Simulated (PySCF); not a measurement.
# CH9NSi3: core binding energies at several levels of theory, part 2 of 4

PySCF 2.14.0. Atoms count from 0. Earlier steps stand in the parts before.

### 5 X-ray photoelectron lines: PBE0, X2C

The job: settings as JSON, then the geometry in Å.

```
{"job": {"kind": "xps", "xc": "PBE0"}, "charge": 0, "multiplicity": 1}
N     -1.964716    -0.888652     1.013819
C     -1.179638    -1.357743     0.128036
Si    -0.013041    -0.126179    -0.735507
Si    -0.723430     1.978034     0.006403
Si     2.203693    -0.573130    -0.103789
H     -2.543866    -1.625308     1.435370
H     -1.148742    -2.435559    -0.138009
H     -0.121152    -0.298735    -2.221680
H     -2.165038     2.192679    -0.316584
H      0.081394     3.044824    -0.669915
H     -0.501448     2.088486     1.478267
H      2.579734    -1.985915    -0.424355
H      3.136821     0.345980    -0.826074
H      2.357915    -0.359275     1.368216
```

Level: delta-SCF UKS PBE0, pcX-2 on the ionised atom, pcseg-1 elsewhere, spin-free X2C.

What it wrote:

```text
ground state, core basis on atom 0 (N), 158 functions
  cycle   1  E = -967.87316485  |g| = 3.15e-01
  cycle   2  E = -967.83175767  |g| = 5.39e-01
  cycle   3  E = -967.89776585  |g| = 6.22e-02
  cycle   4  E = -967.89848100  |g| = 3.08e-02
  cycle   5  E = -967.89872763  |g| = 4.18e-03
  cycle   6  E = -967.89873444  |g| = 5.82e-04
  cycle   7  E = -967.89873321  |g| = 1.94e-04
  E(ground) = -967.89879263 Eh
hole in N 1s of atom 0
  cycle   1  E = -952.32848536  |g| = 1.86e+00
  cycle   2  E = -951.23316342  |g| = 2.16e+00
  cycle   3  E = -952.86737480  |g| = 5.22e-01
  cycle   4  E = -952.94642367  |g| = 3.80e-01
  cycle   5  E = -953.04122983  |g| = 8.10e-02
  cycle   6  E = -953.04463230  |g| = 2.06e-02
  cycle   7  E = -953.04490275  |g| = 4.90e-03
  cycle   8  E = -953.04492622  |g| = 1.70e-03
  cycle   9  E = -953.04493154  |g| = 7.21e-04
  cycle  10  E = -953.04493259  |g| = 3.27e-04
  E(ion) = -953.04492863 Eh   <S^2> = 0.7704   hole on atom = 1.000   binding energy = 404.194 eV
ground state, core basis on atom 1 (C), 158 functions
  cycle   1  E = -967.88983020  |g| = 6.29e-02
  cycle   2  E = -967.88937070  |g| = 5.27e-02
  cycle   3  E = -967.88969436  |g| = 3.68e-02
  cycle   4  E = -967.88999937  |g| = 2.17e-03
  cycle   5  E = -967.89000163  |g| = 1.77e-04
  E(ground) = -967.89004706 Eh
hole in C 1s of atom 1
  cycle   1  E = -956.61871781  |g| = 1.51e+00
  cycle   2  E = -954.79307904  |g| = 2.10e+00
  cycle   3  E = -956.96045248  |g| = 6.08e-01
  cycle   4  E = -957.10231886  |g| = 4.50e-01
  cycle   5  E = -957.18371318  |g| = 1.27e-01
  cycle   6  E = -957.19101618  |g| = 1.44e-02
  cycle   7  E = -957.19125975  |g| = 6.50e-03
  cycle   8  E = -957.19137877  |g| = 4.37e-03
  cycle   9  E = -957.19148577  |g| = 2.53e-03
  cycle  10  E = -957.19153105  |g| = 1.17e-03
  cycle  11  E = -957.19153212  |g| = 3.65e-04
  E(ion) = -957.19155577 Eh   <S^2> = 0.8052   hole on atom = 1.000   binding energy = 291.121 eV
ground state, core basis on atom 2 (Si), 169 functions
  cycle   1  E = -967.95140374  |g| = 2.07e-01
  cycle   2  E = -967.95141252  |g| = 2.57e-02
  cycle   3  E = -967.95134422  |g| = 2.79e-02
  cycle   4  E = -967.95150513  |g| = 8.66e-03
  cycle   5  E = -967.95152057  |g| = 1.30e-03
  cycle   6  E = -967.95152158  |g| = 1.48e-04
  E(ground) = -967.95159133 Eh
hole in Si 1s of atom 2
  cycle   1  E = -899.09562721  |g| = 4.39e+00
  cycle   2  E = -899.32150090  |g| = 2.00e+00
  cycle   3  E = -899.84863936  |g| = 7.60e-01
  cycle   4  E = -900.10994605  |g| = 4.23e-01
  cycle   5  E = -900.18674916  |g| = 1.64e-01
  cycle   6  E = -900.20014399  |g| = 1.31e-02
  cycle   7  E = -900.20022637  |g| = 6.80e-03
  cycle   8  E = -900.20025457  |g| = 9.19e-04
  cycle   9  E = -900.20025461  |g| = 3.15e-04
  E(ion) = -900.20038547 Eh   <S^2> = 0.7521   hole on atom = 1.000   binding energy = 1843.604 eV
hole in Si 2p of atom 2
  cycle   1  E = -963.70552012  |g| = 1.23e+00
  cycle   2  E = -963.60899606  |g| = 1.06e+00
  cycle   3  E = -964.00652948  |g| = 2.96e-01
  cycle   4  E = -964.04387097  |g| = 1.68e-01
  cycle   5  E = -964.05567285  |g| = 4.33e-02
  cycle   6  E = -964.05676868  |g| = 5.49e-03
  cycle   7  E = -964.05678645  |g| = 1.42e-03
  cycle   8  E = -964.05678789  |g| = 4.62e-04
  E(ion) = -964.05688839 Eh   <S^2> = 0.7530   hole on atom = 1.002   binding energy = 105.980 eV
  2p3/2 = 105.780 eV   2p1/2 = 106.396 eV
ground state, core basis on atom 3 (Si), 169 functions
  cycle   1  E = -967.95039765  |g| = 2.07e-01
  cycle   2  E = -967.95043955  |g| = 2.20e-02
  cycle   3  E = -967.95040741  |g| = 2.05e-02
  cycle   4  E = -967.95047255  |g| = 9.31e-03
  cycle   5  E = -967.95049042  |g| = 5.74e-04
  cycle   6  E = -967.95049214  |g| = 5.57e-05
  E(ground) = -967.95065859 Eh
hole in Si 1s of atom 3
  cycle   1  E = -899.10216947  |g| = 4.38e+00
  cycle   2  E = -899.56291417  |g| = 1.86e+00
  cycle   3  E = -900.06310206  |g| = 4.76e-01
  cycle   4  E = -900.16914675  |g| = 1.98e-01
  cycle   5  E = -900.18757117  |g| = 1.10e-01
  cycle   6  E = -900.19307060  |g| = 1.07e-02
  cycle   7  E = -900.19312726  |g| = 3.50e-03
  cycle   8  E = -900.19313446  |g| = 7.29e-04
  cycle   9  E = -900.19313446  |g| = 2.49e-04
  E(ion) = -900.19330259 Eh   <S^2> = 0.7520   hole on atom = 1.000   binding energy = 1843.772 eV
hole in Si 2p of atom 3
  cycle   1  E = -963.71169652  |g| = 1.22e+00
  cycle   2  E = -963.76872685  |g| = 9.02e-01
  cycle   3  E = -964.03901052  |g| = 1.31e-01
  cycle   4  E = -964.04740029  |g| = 8.65e-02
  cycle   5  E = -964.05054752  |g| = 4.15e-02
  cycle   6  E = -964.05136509  |g| = 4.10e-03
  cycle   7  E = -964.05137514  |g| = 1.09e-03
  cycle   8  E = -964.05137574  |g| = 5.33e-04
  cycle   9  E = -964.05137673  |g| = 1.62e-04
  E(ion) = -964.05156553 Eh   <S^2> = 0.7535   hole on atom = 1.002   binding energy = 106.100 eV
  2p3/2 = 105.884 eV   2p1/2 = 106.500 eV
```

Wall time 54 s (1 thread of Arm Neoverse V2, shared host); peak memory 0.73 GiB.

Binding energies by hole, beside the orbital energy of the ground state; the difference holds orbital relaxation and, for a density functional, its self-interaction error:

| hole | stands for | environment | ΔSCF (eV; 2p as the shell's mean) | −ε (eV) | ⟨S²⟩ |
| --- | --- | --- | --- | --- | --- |
| N1s on N0 | N0 | imine nitrogen | 404.19 | 391.8 | 0.770 |
| C1s on C1 | C1 | C=N carbon | 291.12 | 279.7 | 0.805 |
| Si1s on Si2 | Si2 | silicon bonded to C, 2 Si, H | 1843.60 | 1806.6 | 0.752 |
| Si2p on Si2 | Si2 | silicon bonded to C, 2 Si, H | 105.99 | 99.6 | 0.753 |
| Si1s on Si3 | Si3, Si4 | silicon bonded to Si, 3 H | 1843.77 | 1806.4 | 0.752 |
| Si2p on Si3 | Si3, Si4 | silicon bonded to Si, 3 H | 106.09 | 99.3 | 0.754 |

Each hole run stands for the others of its class of like atoms.

With the spin-orbit splitting: Si2 2p3/2 105.78, 2p1/2 106.40 eV; Si3 2p3/2 105.88, 2p1/2 106.50 eV. The table gives each 2p level as the mean over the whole 2p shell (two parts 2p3/2, one part 2p1/2), which differs a little from the single hole in the log.

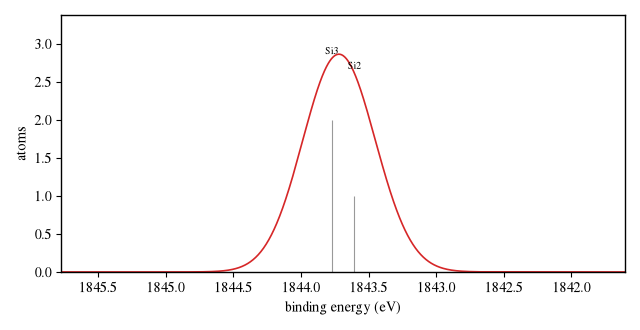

The Si1s photoelectron lines, weighted by the number of atoms. Lines are broadened to a width of 0.60 eV (Gaussian).

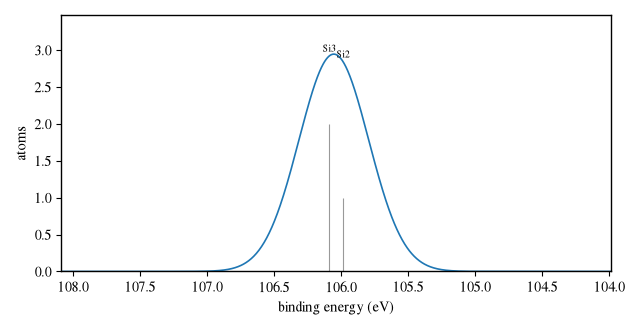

The Si2p photoelectron lines, weighted by the number of atoms. Lines are broadened to a width of 0.60 eV (Gaussian).

### 6 Core-electron binding energies: PBE, X2C

Settings changed since step 5:

```diff
@@ -1,2 +1,2 @@
-{"job": {"kind": "xps", "xc": "PBE0"}, "charge": 0, "multiplicity": 1}
+{"job": {"kind": "xps", "xc": "PBE"}, "charge": 0, "multiplicity": 1}
 N     -1.964716    -0.888652     1.013819
```

With the program's defaults for keys left out, this is: delta-SCF UKS PBE, pcX-2 on the ionised atom, pcseg-1 elsewhere, spin-free X2C.

What it wrote:

```text
ground state, core basis on atom 0 (N), 158 functions
  cycle   1  E = -967.77450137  |g| = 3.74e-01
  cycle   2  E = -967.65152285  |g| = 8.01e-01
  cycle   3  E = -967.80360481  |g| = 1.73e-01
  cycle   4  E = -967.81032660  |g| = 6.17e-02
  cycle   5  E = -967.81135466  |g| = 9.40e-03
  cycle   6  E = -967.81139396  |g| = 2.29e-03
  cycle   7  E = -967.81139519  |g| = 5.24e-04
  cycle   8  E = -967.81139283  |g| = 1.17e-04
  E(ground) = -967.81145566 Eh
hole in N 1s of atom 0
  cycle   1  E = -952.25479475  |g| = 1.87e+00
  cycle   2  E = -948.87490802  |g| = 2.85e+00
  cycle   3  E = -952.51860123  |g| = 7.47e-01
  cycle   4  E = -952.07751924  |g| = 1.05e+00
  cycle   5  E = -952.95017676  |g| = 1.73e-01
  cycle   6  E = -952.96348768  |g| = 1.15e-01
  cycle   7  E = -952.97201213  |g| = 2.61e-02
  cycle   8  E = -952.97238777  |g| = 7.01e-03
  cycle   9  E = -952.97243298  |g| = 2.08e-03
  cycle  10  E = -952.97243639  |g| = 4.43e-04
  E(ion) = -952.97242462 Eh   <S^2> = 0.7659   hole on atom = 1.000   binding energy = 403.791 eV
ground state, core basis on atom 1 (C), 158 functions
  cycle   1  E = -967.80203162  |g| = 7.78e-02
  cycle   2  E = -967.80018767  |g| = 9.40e-02
  cycle   3  E = -967.80113095  |g| = 6.98e-02
  cycle   4  E = -967.80226219  |g| = 9.08e-03
  cycle   5  E = -967.80228333  |g| = 4.54e-04
  cycle   6  E = -967.80228547  |g| = 1.56e-04
  E(ground) = -967.80232562 Eh
hole in C 1s of atom 1
  cycle   1  E = -956.54611511  |g| = 1.52e+00
  cycle   2  E = -953.68678761  |g| = 2.54e+00
  cycle   3  E = -956.77293858  |g| = 7.13e-01
  cycle   4  E = -956.69556174  |g| = 8.69e-01
  cycle   5  E = -957.08776097  |g| = 2.15e-01
  cycle   6  E = -957.11558479  |g| = 8.56e-02
  cycle   7  E = -957.12144038  |g| = 1.33e-02
  cycle   8  E = -957.12160337  |g| = 4.33e-03
  cycle   9  E = -957.12162329  |g| = 1.57e-03
  cycle  10  E = -957.12162585  |g| = 7.40e-04
  cycle  11  E = -957.12162560  |g| = 3.66e-04
  E(ion) = -957.12164780 Eh   <S^2> = 0.7742   hole on atom = 1.000   binding energy = 290.636 eV
ground state, core basis on atom 2 (Si), 169 functions
  cycle   1  E = -967.86422769  |g| = 2.65e-01
  cycle   2  E = -967.86415670  |g| = 4.06e-02
  cycle   3  E = -967.86361865  |g| = 5.81e-02
  cycle   4  E = -967.86423113  |g| = 2.63e-02
  cycle   5  E = -967.86438573  |g| = 4.29e-03
  cycle   6  E = -967.86439302  |g| = 5.79e-04
  cycle   7  E = -967.86439312  |g| = 1.66e-04
  E(ground) = -967.86446167 Eh
hole in Si 1s of atom 2
  cycle   1  E = -899.04141306  |g| = 4.42e+00
  cycle   2  E = -898.21757683  |g| = 2.64e+00
  cycle   3  E = -898.63693631  |g| = 1.48e+00
  cycle   4  E = -899.80262235  |g| = 8.22e-01
  cycle   5  E = -900.01603084  |g| = 5.12e-01
  cycle   6  E = -900.15281707  |g| = 5.56e-02
  cycle   7  E = -900.15402503  |g| = 3.73e-02
  cycle   8  E = -900.15489456  |g| = 5.70e-03
  cycle   9  E = -900.15491563  |g| = 1.49e-03
  cycle  10  E = -900.15491596  |g| = 3.21e-04
  E(ion) = -900.15506946 Eh   <S^2> = 0.7516   hole on atom = 1.000   binding energy = 1842.466 eV
hole in Si 2p of atom 2
  cycle   1  E = -963.62751609  |g| = 1.24e+00
  cycle   2  E = -962.87827566  |g| = 1.57e+00
  cycle   3  E = -963.75660974  |g| = 6.25e-01
  cycle   4  E = -963.91521947  |g| = 3.72e-01
  cycle   5  E = -963.97185440  |g| = 1.23e-01
  cycle   6  E = -963.98124386  |g| = 2.38e-02
  cycle   7  E = -963.98156552  |g| = 6.29e-03
  cycle   8  E = -963.98158991  |g| = 1.45e-03
  cycle   9  E = -963.98159216  |g| = 4.11e-04
  E(ion) = -963.98170186 Eh   <S^2> = 0.7519   hole on atom = 1.002   binding energy = 105.655 eV
  2p3/2 = 105.454 eV   2p1/2 = 106.077 eV
ground state, core basis on atom 3 (Si), 169 functions
  cycle   1  E = -967.86357762  |g| = 2.66e-01
  cycle   2  E = -967.86356146  |g| = 3.93e-02
  cycle   3  E = -967.86308910  |g| = 5.38e-02
  cycle   4  E = -967.86356094  |g| = 2.84e-02
  cycle   5  E = -967.86374622  |g| = 3.05e-03
  cycle   6  E = -967.86375090  |g| = 2.72e-04
  E(ground) = -967.86396757 Eh
hole in Si 1s of atom 3
  cycle   1  E = -899.04746035  |g| = 4.42e+00
  cycle   2  E = -897.27475557  |g| = 2.72e+00
  cycle   3  E = -891.66034211  |g| = 2.41e+00
  cycle   4  E = -899.72584644  |g| = 7.61e-01
  cycle   5  E = -900.02545421  |g| = 4.39e-01
  cycle   6  E = -900.12425975  |g| = 1.86e-01
  cycle   7  E = -900.13641386  |g| = 1.51e-01
  cycle   8  E = -900.14736064  |g| = 2.41e-02
  cycle   9  E = -900.14768757  |g| = 4.82e-03
  cycle  10  E = -900.14770536  |g| = 1.55e-03
  cycle  11  E = -900.14770875  |g| = 2.47e-04
  E(ion) = -900.14792314 Eh   <S^2> = 0.7515   hole on atom = 1.000   binding energy = 1842.647 eV
hole in Si 2p of atom 3
  cycle   1  E = -963.63301385  |g| = 1.23e+00
  cycle   2  E = -963.15906315  |g| = 1.35e+00
  cycle   3  E = -963.89501647  |g| = 3.16e-01
  cycle   4  E = -963.96392257  |g| = 1.44e-01
  cycle   5  E = -963.97217651  |g| = 8.39e-02
  cycle   6  E = -963.97542992  |g| = 3.84e-02
  cycle   7  E = -963.97615768  |g| = 6.42e-03
  cycle   8  E = -963.97618443  |g| = 1.67e-03
  cycle   9  E = -963.97618707  |g| = 3.49e-04
  E(ion) = -963.97643031 Eh   <S^2> = 0.7521   hole on atom = 1.002   binding energy = 105.785 eV
  2p3/2 = 105.565 eV   2p1/2 = 106.188 eV
```

Run time: 27 s. Hardware: 1 thread of Arm Neoverse V2, shared host; peak memory 0.7 GiB.

Binding energies by hole, beside the orbital energy of the ground state; the difference holds orbital relaxation and, for a density functional, its self-interaction error:

| hole | stands for | environment | ΔSCF (eV; 2p as the shell's mean) | −ε (eV) | ⟨S²⟩ |
| --- | --- | --- | --- | --- | --- |
| N1s on N0 | N0 | imine nitrogen | 403.79 | 380.9 | 0.766 |
| C1s on C1 | C1 | C=N carbon | 290.64 | 270.4 | 0.774 |
| Si1s on Si2 | Si2 | silicon bonded to C, 2 Si, H | 1842.47 | 1783.5 | 0.752 |
| Si2p on Si2 | Si2 | silicon bonded to C, 2 Si, H | 105.66 | 94.1 | 0.752 |
| Si1s on Si3 | Si3, Si4 | silicon bonded to Si, 3 H | 1842.65 | 1783.3 | 0.752 |
| Si2p on Si3 | Si3, Si4 | silicon bonded to Si, 3 H | 105.77 | 93.9 | 0.752 |

Each hole run stands for the others of its class of like atoms.

With the spin-orbit splitting: Si2 2p3/2 105.45, 2p1/2 106.08 eV; Si3 2p3/2 105.56, 2p1/2 106.19 eV. The table gives each 2p level as the mean over the whole 2p shell (two parts 2p3/2, one part 2p1/2), which differs a little from the single hole in the log.

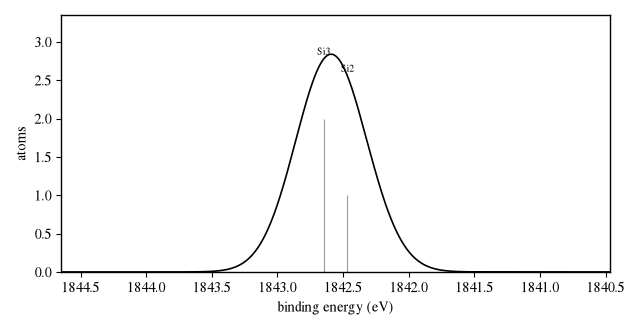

The Si1s photoelectron lines, weighted by the number of atoms. Lines are broadened to a width of 0.60 eV (Gaussian).

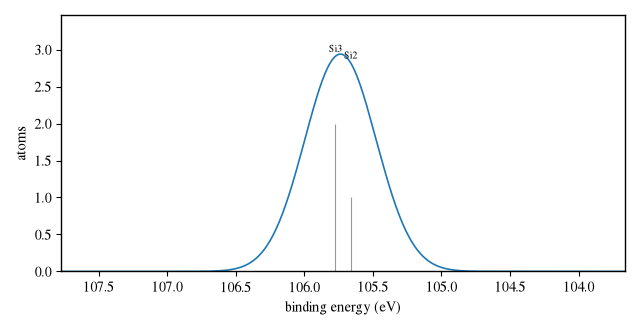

The Si2p photoelectron lines, weighted by the number of atoms. Lines are broadened to a width of 0.60 eV (Gaussian).

### 7 X-ray photoelectron lines: HF, X2C

Settings changed since step 6:

```diff
@@ -1,2 +1,2 @@
-{"job": {"kind": "xps", "xc": "PBE"}, "charge": 0, "multiplicity": 1}
+{"job": {"kind": "xps", "xc": "HF"}, "charge": 0, "multiplicity": 1}
 N     -1.964716    -0.888652     1.013819
```

Level: delta-SCF UKS HF, pcX-2 on the ionised atom, pcseg-1 elsewhere, spin-free X2C.

What it wrote:

```text
ground state, core basis on atom 0 (N), 158 functions
  cycle   1  E = -965.87078841  |g| = 4.42e-01
  cycle   2  E = -965.94159436  |g| = 2.34e-01
  cycle   3  E = -965.95481690  |g| = 7.72e-02
  cycle   4  E = -965.95732064  |g| = 1.85e-02
  cycle   5  E = -965.95749149  |g| = 6.09e-03
  cycle   6  E = -965.95751537  |g| = 2.82e-03
  cycle   7  E = -965.95752048  |g| = 8.82e-04
  cycle   8  E = -965.95752108  |g| = 2.10e-04
  E(ground) = -965.95752108 Eh
hole in N 1s of atom 0
  cycle   1  E = -950.37622226  |g| = 1.83e+00
  cycle   2  E = -950.74598028  |g| = 1.12e+00
  cycle   3  E = -951.08824369  |g| = 1.29e-01
  cycle   4  E = -951.09597797  |g| = 3.61e-02
  cycle   5  E = -951.09716322  |g| = 1.98e-02
  cycle   6  E = -951.09796363  |g| = 9.80e-03
  cycle   7  E = -951.09823046  |g| = 5.69e-03
  cycle   8  E = -951.09834753  |g| = 2.66e-03
  cycle   9  E = -951.09837795  |g| = 8.39e-04
  cycle  10  E = -951.09838033  |g| = 3.61e-04
  E(ion) = -951.09838033 Eh   <S^2> = 0.8081   hole on atom = 1.000   binding energy = 404.338 eV
ground state, core basis on atom 1 (C), 158 functions
  cycle   1  E = -965.94971588  |g| = 3.06e-02
  cycle   2  E = -965.94982108  |g| = 1.12e-02
  cycle   3  E = -965.94984382  |g| = 5.16e-03
  cycle   4  E = -965.94984968  |g| = 3.74e-04
  E(ground) = -965.94984968 Eh
hole in C 1s of atom 1
  cycle   1  E = -954.66504939  |g| = 1.49e+00
  cycle   2  E = -954.93843477  |g| = 9.31e-01
  cycle   3  E = -955.22052196  |g| = 1.79e-01
  cycle   4  E = -955.23426999  |g| = 5.79e-02
  cycle   5  E = -955.23649154  |g| = 2.67e-02
  cycle   6  E = -955.23854237  |g| = 2.39e-02
  cycle   7  E = -955.24065505  |g| = 2.35e-02
  cycle   8  E = -955.24251723  |g| = 2.33e-02
  cycle   9  E = -955.25057926  |g| = 1.13e-02
  cycle  10  E = -955.24917019  |g| = 1.50e-02
  cycle  11  E = -955.25039081  |g| = 9.95e-03
  cycle  12  E = -955.25070352  |g| = 3.88e-03
  cycle  13  E = -955.25078403  |g| = 8.41e-04
  cycle  14  E = -955.25078570  |g| = 5.62e-04
  cycle  15  E = -955.25078729  |g| = 8.54e-05
  E(ion) = -955.25078729 Eh   <S^2> = 1.2073   hole on atom = 1.000   binding energy = 291.136 eV
ground state, core basis on atom 2 (Si), 169 functions
  cycle   1  E = -966.01277352  |g| = 7.25e-02
  cycle   2  E = -966.01295314  |g| = 7.27e-03
  cycle   3  E = -966.01296395  |g| = 2.74e-03
  cycle   4  E = -966.01296620  |g| = 8.18e-04
  cycle   5  E = -966.01296649  |g| = 2.86e-04
  E(ground) = -966.01296649 Eh
hole in Si 1s of atom 2
  cycle   1  E = -897.07531836  |g| = 4.32e+00
  cycle   2  E = -898.02072645  |g| = 1.05e+00
  cycle   3  E = -898.14812691  |g| = 1.15e-01
  cycle   4  E = -898.15268212  |g| = 4.23e-02
  cycle   5  E = -898.15350115  |g| = 9.66e-03
  cycle   6  E = -898.15357062  |g| = 3.46e-03
  cycle   7  E = -898.15359265  |g| = 1.81e-03
  cycle   8  E = -898.15360298  |g| = 1.04e-03
  cycle   9  E = -898.15360715  |g| = 6.84e-04
  cycle  10  E = -898.15360915  |g| = 5.99e-04
  cycle  11  E = -898.15361041  |g| = 6.00e-04
  cycle  12  E = -898.15360999  |g| = 5.97e-04
  cycle  13  E = -898.15359906  |g| = 5.12e-04
  cycle  14  E = -898.15358068  |g| = 2.99e-04
  E(ion) = -898.15358068 Eh   <S^2> = 0.7571   hole on atom = 1.000   binding energy = 1846.548 eV
hole in Si 2p of atom 2
  cycle   1  E = -961.78501358  |g| = 1.21e+00
  cycle   2  E = -962.08009093  |g| = 4.40e-01
  cycle   3  E = -962.12715710  |g| = 4.91e-02
  cycle   4  E = -962.12826474  |g| = 2.85e-02
  cycle   5  E = -962.12870725  |g| = 7.34e-03
  cycle   6  E = -962.12879838  |g| = 3.84e-03
  cycle   7  E = -962.12883833  |g| = 1.77e-03
  cycle   8  E = -962.12884952  |g| = 8.40e-04
  cycle   9  E = -962.12885183  |g| = 6.13e-04
  cycle  10  E = -962.12885325  |g| = 5.69e-04
  cycle  11  E = -962.12885433  |g| = 5.70e-04
  cycle  12  E = -962.12885409  |g| = 5.69e-04
  cycle  13  E = -962.12884751  |g| = 5.19e-04
  cycle  14  E = -962.12882979  |g| = 3.13e-04
  E(ion) = -962.12882979 Eh   <S^2> = 0.7649   hole on atom = 1.002   binding energy = 105.693 eV
  2p3/2 = 105.492 eV   2p1/2 = 106.086 eV
ground state, core basis on atom 3 (Si), 169 functions
  cycle   1  E = -966.01091377  |g| = 7.17e-02
  cycle   2  E = -966.01106901  |g| = 5.97e-03
  cycle   3  E = -966.01107709  |g| = 1.69e-03
  cycle   4  E = -966.01107809  |g| = 8.41e-04
  cycle   5  E = -966.01107836  |g| = 2.35e-04
  E(ground) = -966.01107836 Eh
hole in Si 1s of atom 3
  cycle   1  E = -897.07918102  |g| = 4.32e+00
  cycle   2  E = -898.04011696  |g| = 1.01e+00
  cycle   3  E = -898.14076656  |g| = 7.94e-02
  cycle   4  E = -898.14244718  |g| = 1.78e-02
  cycle   5  E = -898.14261551  |g| = 8.17e-03
  cycle   6  E = -898.14266642  |g| = 3.06e-03
  cycle   7  E = -898.14268604  |g| = 1.70e-03
  cycle   8  E = -898.14269534  |g| = 7.20e-04
  cycle   9  E = -898.14269711  |g| = 2.67e-04
  E(ion) = -898.14269711 Eh   <S^2> = 0.7553   hole on atom = 1.000   binding energy = 1846.793 eV
hole in Si 2p of atom 3
  cycle   1  E = -961.79016799  |g| = 1.20e+00
  cycle   2  E = -962.09087999  |g| = 3.98e-01
  cycle   3  E = -962.11980431  |g| = 2.92e-02
  cycle   4  E = -962.12040725  |g| = 1.42e-02
  cycle   5  E = -962.12057214  |g| = 7.39e-03
  cycle   6  E = -962.12065360  |g| = 3.51e-03
  cycle   7  E = -962.12068751  |g| = 1.59e-03
  cycle   8  E = -962.12069596  |g| = 5.80e-04
  cycle   9  E = -962.12069689  |g| = 2.20e-04
  E(ion) = -962.12069689 Eh   <S^2> = 0.7632   hole on atom = 1.002   binding energy = 105.863 eV
  2p3/2 = 105.660 eV   2p1/2 = 106.254 eV
```

Run time: 43 s. Hardware: 1 thread of Arm Neoverse V2, shared host; peak memory 0.71 GiB.

Binding energies by hole, beside the orbital energy of the ground state; the difference holds orbital relaxation and, for a density functional, its self-interaction error:

| hole | stands for | environment | ΔSCF (eV; 2p as the shell's mean) | −ε (eV) | ⟨S²⟩ |
| --- | --- | --- | --- | --- | --- |
| N1s on N0 | N0 | imine nitrogen | 404.34 | 424.0 | 0.808 |
| C1s on C1 | C1 | C=N carbon | 291.14 (doubtful) | 307.1 | 1.207 |
| Si1s on Si2 | Si2 | silicon bonded to C, 2 Si, H | 1846.55 | 1875.9 | 0.757 |
| Si2p on Si2 | Si2 | silicon bonded to C, 2 Si, H | 105.69 | 115.0 | 0.765 |
| Si1s on Si3 | Si3, Si4 | silicon bonded to Si, 3 H | 1846.79 | 1875.7 | 0.755 |
| Si2p on Si3 | Si3, Si4 | silicon bonded to Si, 3 H | 105.86 | 114.8 | 0.763 |

Each hole run stands for the others of its class of like atoms.

Doubtful: the ion did not converge, its hole moved, or its ⟨S²⟩ is well above 0.75.

With the spin-orbit splitting: Si2 2p3/2 105.49, 2p1/2 106.09 eV; Si3 2p3/2 105.66, 2p1/2 106.25 eV. The table gives each 2p level as the mean over the whole 2p shell (two parts 2p3/2, one part 2p1/2), which differs a little from the single hole in the log.

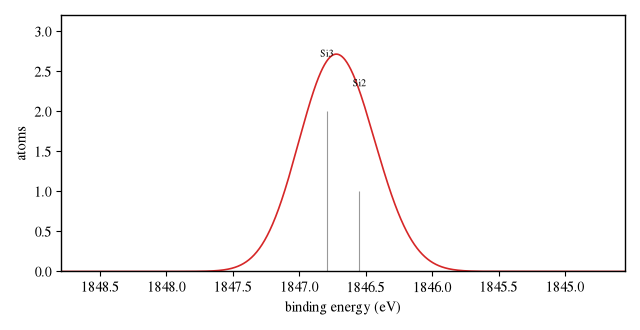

The Si1s photoelectron lines, weighted by the number of atoms. Lines are broadened to a width of 0.60 eV (Gaussian).

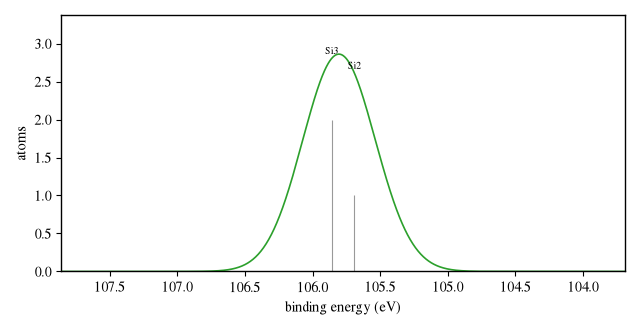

The Si2p photoelectron lines, weighted by the number of atoms. Lines are broadened to a width of 0.60 eV (Gaussian).

[end of part 2 of 4]
